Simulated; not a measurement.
**C$_{2}$F$_{2}$HfN$_{2}$O$_{2}$ (SMILES O=C=[N][Hf]([F])([F])[N]=C=O): density, localisation and related maps**

Input file:

```
crystal:
  periodic: [false, false, false]
  atoms:
    - {symbol: O, position_ang: [3.826057, -0.797890, -0.153757]}
    - {symbol: C, position_ang: [2.740100, -0.406057, -0.276175]}
    - {symbol: N, position_ang: [1.613659, -0.001000, -0.401773]}
    - {symbol: Hf, position_ang: [-0.270008, 0.697970, -0.633544]}
    - {symbol: F, position_ang: [-0.841168, 0.406437, -2.417131]}
    - {symbol: F, position_ang: [-0.306219, 2.558615, -0.274239]}
    - {symbol: N, position_ang: [-1.511043, -0.263297, 0.641706]}
    - {symbol: C, position_ang: [-2.263486, -0.825680, 1.394215]}
    - {symbol: O, position_ang: [-2.987882, -1.369087, 2.120696]}
basis:
  gaussian: {orbitals: def2-TZVPP}
hamiltonian: {xc: pbe0, dispersion: d4}
output: {orbitals: {seedname: orbitals}}
```

Launched as:

```sh
dft run in.yaml --threads 4 --pin off --events-out ev --progress --plain --max-ram 11315MiB
```

Geometry: PBE0-D4/def2-TZVP; core potentials replace the inner electrons of Hf.

Method: RKS PBE0-D4/def2-TZVPP.

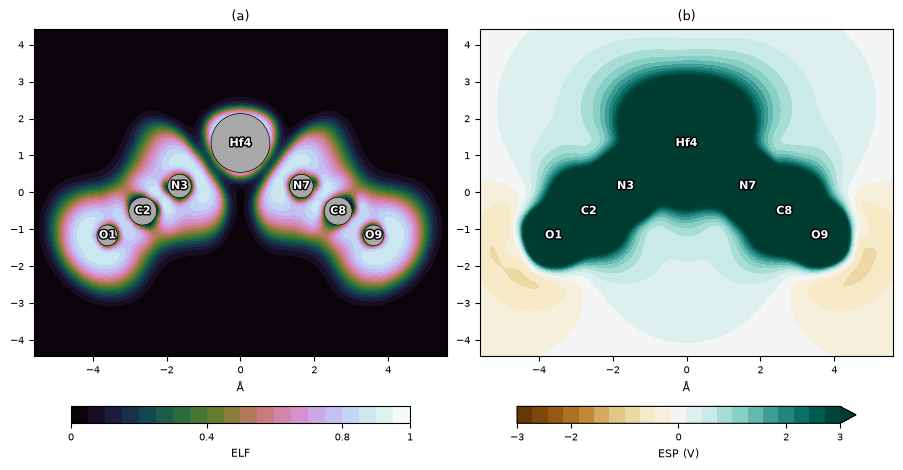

Figure 1. (a) ELF; (b) electrostatic potential on the plane of atoms N3, Hf4 and N7. Grey discs cover the atomic cores in the ELF map.

What do the fields say about this system?

Answer. Atoms in the plane: O, C, N and Hf. C–O (1.16 Å): the ELF peaks at about 0.85 between the atoms; a short, multiple covalent bond. C–N (1.20 Å): the ELF peaks at about 0.85 between the atoms; a short, multiple covalent bond. Hf–N (2.02 Å): the ELF peaks at about 0.85 in the valence shell of N, 0.6 Å from its nucleus, and drops to about 0.20 between the two atoms. The ELF also peaks beside O9 and O1, away from the bonds: lone-pair regions. In this plane, outside the dense part of the molecule, the potential is most negative (−0.8 V) near O1 and O9.

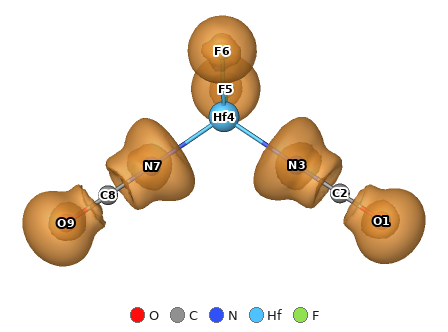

Figure 2. Isosurface of the electron localisation function at 0.75 (orange), seen at a tilt. Core shells and regions of very low density are left out.

Identify the bonds, lone pairs and shells in this picture.

Answer. The ELF exceeds this value in two regions on N in which the atom's valence shell and bonds are merged, two regions on O in which the atom's valence shell and bonds are merged and two regions wrapped around F (the valence shell of each).

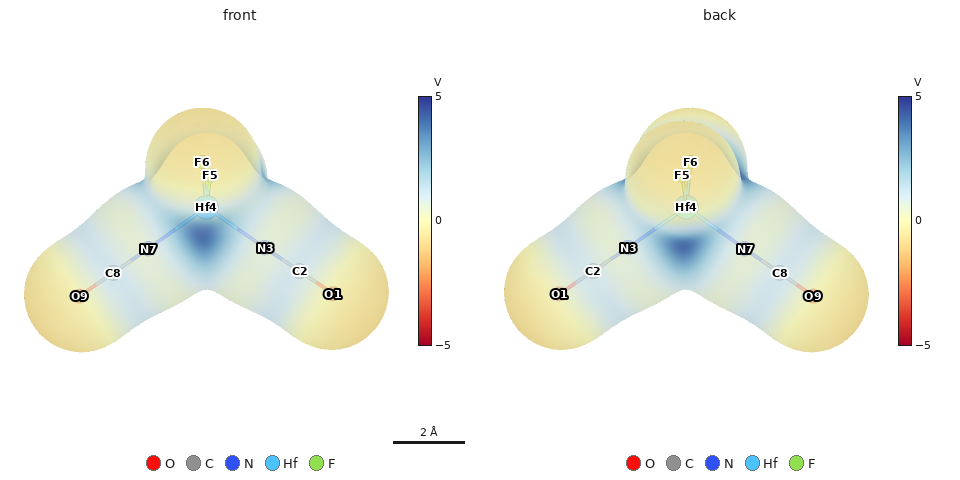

Figure 3. The electrostatic potential painted on the density surface at 0.002 e/bohr³, seen from the front and from behind; the colour scale runs from red (negative) to blue (positive).

Where is the surface potential most negative and most positive?

Answer. The most negative region (about −0.8 V) lies over O1, F5, F6 and O9, the most positive (about +4.3 V) over Hf4.

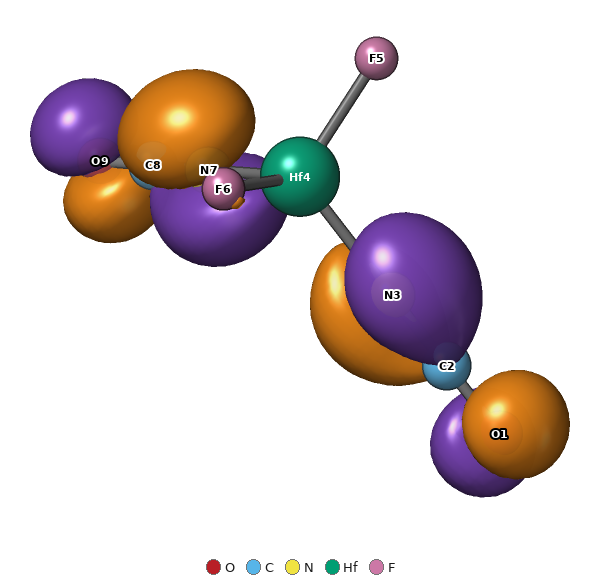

Figure 4. One frontier orbital at ±0.1 Å⁻³ᐟ² (orange and purple are the two phases), seen at an oblique angle.

Which orbital is it: HOMO or LUMO?

Answer. The HOMO, at −9.16 eV. It lies mainly on N3 (about 25 %), N7 (about 25 %), O1 (about 15 %), O9 (about 15 %), C2 (about 5 %) and C8 (about 5 %); largely a combination of lone pairs on N3, N7, O1 and O9.

Cost: the PBE0-D4/def2-TZVPP single point behind this (9 atoms in its input) took 4.2 s (wall time) on 4 threads of Intel Xeon Platinum 8488C. The host was shared with other jobs. The program was a development build.
